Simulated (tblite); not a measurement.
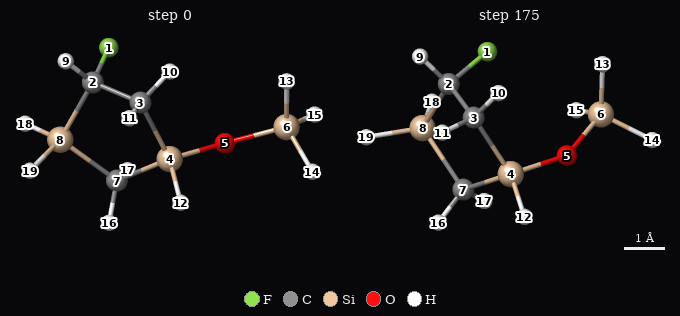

The structure of C3H11FOSi3 before (left) and after (right) a relaxation, at one scale.

The picture is a ball-and-stick view, seen from a free direction.

All numbers below come from GFN2-xTB geometry optimisation, gas phase in tblite 0.8.0. 

### Describe what moved and what it gained.

The largest move after the best rigid fit is that of H15, 2.07 Å. Largest moves by element: H 2.07 Å, F 1.09 Å, Si 0.86 Å, O 0.85 Å, C 0.58 Å. Near-neighbour distances that change, for instance: F1–C2 1.355 → 1.400 Å, C2–Si8 1.886 → 1.929 Å, Si4–O5 1.649 → 1.619 Å, Si4–H12 1.488 → 1.460 Å. Bond angles that change, for instance: C7–Si4–H12 108.9° → 117.3°, Si4–O5–Si6 140.8° → 149.1°, C3–Si4–H12 106.9° → 114.6°. Among other motions, torsion angles change about O5–Si6 by about 125°, Si4–O5 by about 120°, Si4–C7 by about 35°. The energy falls by 7.82 kcal/mol in 175 geometry steps.

Run time: the GFN2-xTB geometry optimisation behind this (19 atoms in its input) took 3.1 s (wall time) on one thread of Arm Neoverse N1, with a peak memory of 0.18 GiB. The host was shared with other jobs.
